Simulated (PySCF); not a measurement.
**H3NO (hydroxylamine) at CCSDT/STO-6G**

Aim: the vertical ionisation energy of H3NO (hydroxylamine) at CCSDT/STO-6G, from 2 runs. Input form: a Python script.

The results are computed with PySCF 2.14.0.

10 further runs of the same task are left out: 2 that didn't finish, 8 set aside as unsound or not needed.

### Step 1. The structure to begin with

The species is H3NO (5 atoms), meant as a singlet with charge 0. SMILES: `NO`. The coordinates come from a GFN2-xTB relaxation. This is one conformer, not always the lowest.

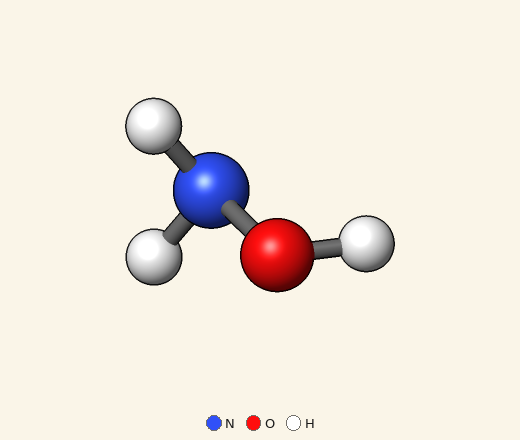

The structure, seen from a chosen angle (nitrogen blue, oxygen red, hydrogen white).

### Step 2. A single-point energy at CCSDT/STO-6G

run.py

```python
from pyscf import gto, cc

mol = gto.M(
    atom='''
N     -0.178910    -0.366440    -0.312920
O      0.371730     0.674250     0.501760
H     -0.161770    -1.206140     0.265260
H     -1.156690    -0.114310    -0.454620
H      1.125640     1.012630     0.000530
''',
    verbose=3,
    basis='sto-6g',
    max_memory=1860,
)

mf = mol.RHF()
mf.conv_tol = 1e-10
mf.kernel()
if not mf.converged:
    mf = mf.newton().run(mf.mo_coeff, mf.mo_occ)

mycc = cc.CCSDT(mf, frozen=2)
mycc.kernel()
etot = mycc.e_tot
print('Final energy', etot)
```

Started as:

```console
$ OMP_NUM_THREADS=1 python run.py
```

What it wrote:

```text
converged SCF energy = -130.502322684666
_make_eris_incore_RCCSDT

WARN: A large `blksize` is being used, which may cause large memory consumption
      for storing contraction intermediates. If memory is sufficient, consider using
      `pyscf.cc.rccsdt_highm.RCCSDT` instead.

RCCSDT converged
E(RCCSDT) = -130.6157271433505   E_corr = -0.1134044586848667
E_corr(same-spin) = -0.00564741859490208
E_corr(oppo-spin) = -0.107757040089965
Final energy -130.61572714335048
```

Run time: 1.1 s. Hardware: 1 thread of Arm Neoverse V1, shared host; peak memory 0.12 GiB.

### Step 3. The doublet cation

job.py

```python
from pyscf import gto, scf, cc

mol = gto.Mole()
mol.atom = '''
N       -0.178910      -0.366440      -0.312920
O        0.371730       0.674250       0.501760
H       -0.161770      -1.206140       0.265260
H       -1.156690      -0.114310      -0.454620
H        1.125640       1.012630       0.000530
'''
mol.max_memory = 1860
mol.verbose = 3
mol.basis = 'sto-6g'
mol.charge = 1
mol.spin = 1
mol.build()

calc0 = scf.UHF(mol)
calc0.conv_tol = 1e-10
calc0.kernel()
if not calc0.converged:
    calc0 = calc0.newton().run(calc0.mo_coeff, calc0.mo_occ)

mycc = cc.CCSDT(calc0, frozen=2)
mycc.kernel()
e_final = mycc.e_tot
print('E(%s) = %.9f' % ('CCSDT', e_final))
```

Started as:

```console
$ OMP_NUM_THREADS=1 python job.py
```

What it wrote:

```text
converged SCF energy = -130.225563318684  <S^2> = 0.7606942  2S+1 = 2.0106658
_make_eris_incore_UCCSDT

WARN: A large `blksize_v_aaa` is being used, which may cause large memory consumption
      for storing contraction intermediates. If memory is sufficient, consider using
      `pyscf.cc.uccsdt_highm.UCCSDT` instead.

WARN: A large `blksize_v_aab` is being used, which may cause large memory consumption
      for storing contraction intermediates. If memory is sufficient, consider using
      `pyscf.cc.uccsdt_highm.UCCSDT` instead.

UCCSDT converged
E(UCCSDT) = -130.3450088961713   E_corr = -0.1194455774874207
E_corr(same-spin) = -0.0122476174279172
E_corr(oppo-spin) = -0.107197960059504
E(CCSDT) = -130.345008896
```

It took 1.9 s on 1 thread of Arm Neoverse V1, shared host; peak memory 0.1 GiB.

### Step 4. Summary of results

Level: CCSDT/STO-6G, 2 core orbitals frozen.

| quantity | value |
| --- | --- |
| singlet H3NO: total energy | -130.61573 Eh |
| singlet H3NO: dipole moment (Hartree–Fock density) | 0.39 D |
| singlet H3NO: HOMO energy (Hartree–Fock orbitals) | -9.17 eV |
| singlet H3NO: LUMO energy (Hartree–Fock orbitals) | 14.32 eV |
| singlet H3NO: HOMO–LUMO gap (Hartree–Fock orbitals) | 23.49 eV |
| singlet H3NO: correlation energy (2 core orbitals frozen) | -113.4 mEh |
| singlet H3NO: T1 diagnostic | 0.006 |
| doublet cation: total energy | -130.34501 Eh |
| doublet cation: HOMO energy (Hartree–Fock orbitals) (highest over α and β) | -20.91 eV |
| doublet cation: LUMO energy (Hartree–Fock orbitals) (lowest over α and β) | -5.71 eV |
| doublet cation: correlation energy (2 core orbitals frozen) | -119.4 mEh |
| doublet cation: ⟨S²⟩ of the reference determinant | 0.761 |
| doublet cation: T1 diagnostic | 0.025 |
| vertical ionisation energy (to the doublet cation) | 7.367 eV |

The vertical ionisation energy comes to 7.37 eV (711 kJ/mol). In a minimal basis such a difference can be off by several eV, whatever the method.
